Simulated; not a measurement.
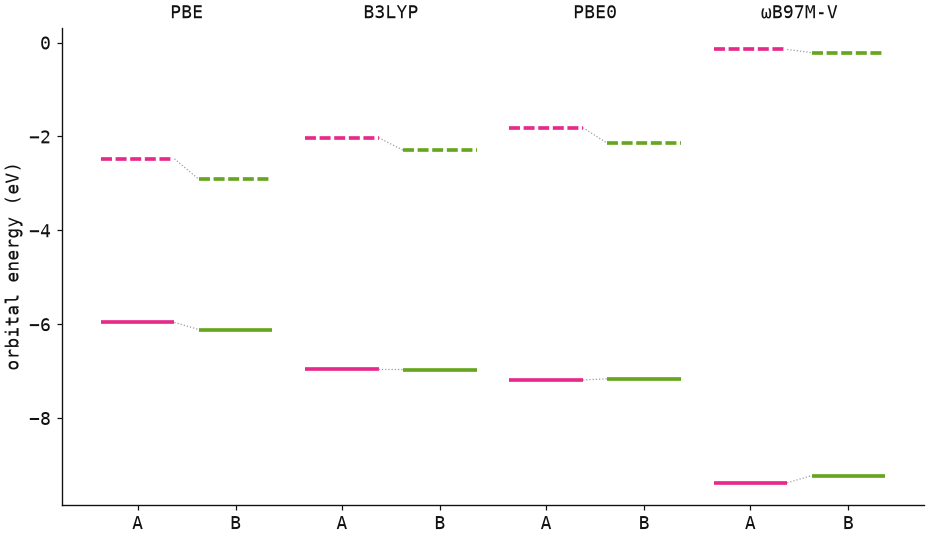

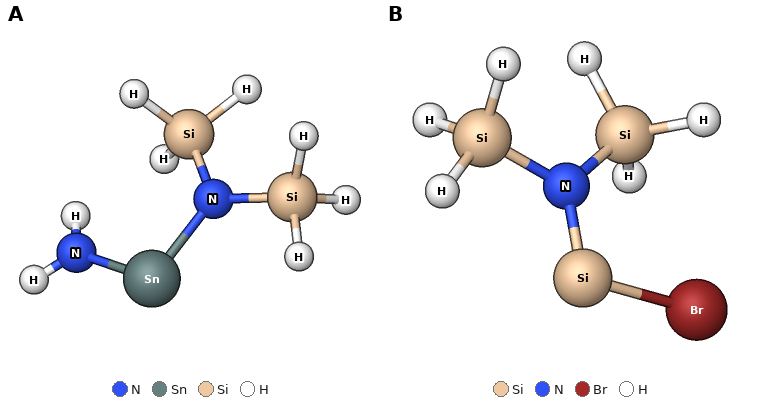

One change: A, SnSi₂N₂H₈ (SMILES [NH2][Sn][N]([SiH3])[SiH3]), becomes B, Si₃NH₆Br (SMILES [SiH3]N([SiH3])[Si]Br). SnNH₂ (bound through Sn) on N is replaced by SiBr (bound through Si). HOMO (solid) and LUMO (dashed) computed in def2-TZVPP at PBE0-D4/def2-TZVP geometries, both minima by their frequencies, gas phase.

Q: What does the change do to HOMO and LUMO?

A: PBE: the HOMO falls by 0.15 eV, the LUMO falls by 0.44 eV, and the separation goes from 3.49 to 3.20 eV. B3LYP: the HOMO hardly moves, the LUMO falls by 0.27 eV, and the separation goes from 4.94 to 4.67 eV. PBE0: the HOMO rises by 0.02 eV, the LUMO falls by 0.33 eV, and the separation goes from 5.37 to 5.02 eV. ωB97M-V: the HOMO rises by 0.15 eV, the LUMO falls by 0.07 eV, and the separation goes from 9.23 to 9.01 eV.

Q: Do the functionals agree on the effect?

A: Not on every direction; the HOMO shift lies between −0.15 and 0.15 eV and the LUMO shift between −0.44 and −0.07 eV, while the separations themselves differ by up to 5.8 eV between functionals.

Note: core potentials past krypton; spin-orbit coupling is left out, and with Sn it can shift these values; one conformer of each flexible molecule.
